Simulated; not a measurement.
# Work function of Mg/Mg(0001)

A slab of Mg/Mg(0001) between vacuum on both sides (PBE, 12 × 12 k-points in the plane). The curve is the electrostatic potential energy of an electron, averaged over planes parallel to the surface; zero is the Fermi level.

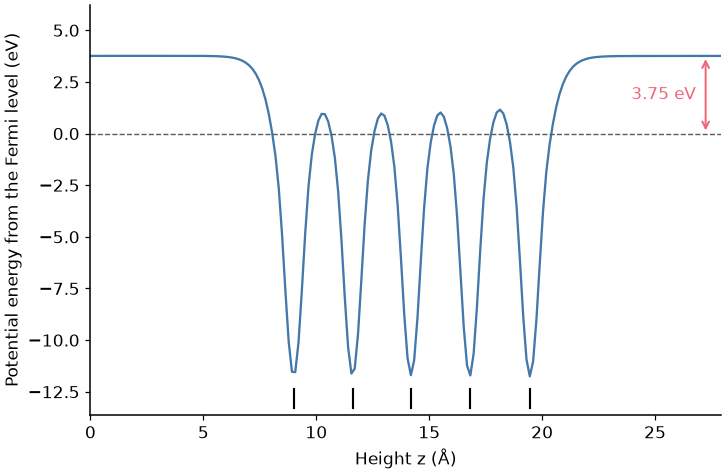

Away from the slab the potential is flat, and its height above the Fermi level is the work function: 3.75 eV on the upper face and 3.76 eV on the lower one. The ticks at the foot mark the five atomic layers, the adsorbate among them, 10.5 Å from the first to the last. Mg sits on the upper face alone, in fcc hollows; whether it would rather sit elsewhere isn't told here. The lower face is bare. Near the atoms the curve depends on how their cores are smoothed; only its flat parts count here. With so few layers the work function can still change by about a tenth of an eV as the slab grows.

Values given without a source come from calculations.

The run (relaxation of atoms, PBE, Mg, 5 atoms, k-mesh 12×12×1, cutoff 420 eV) took 9.8 s on 4 threads of Arm Neoverse V1, shared host.
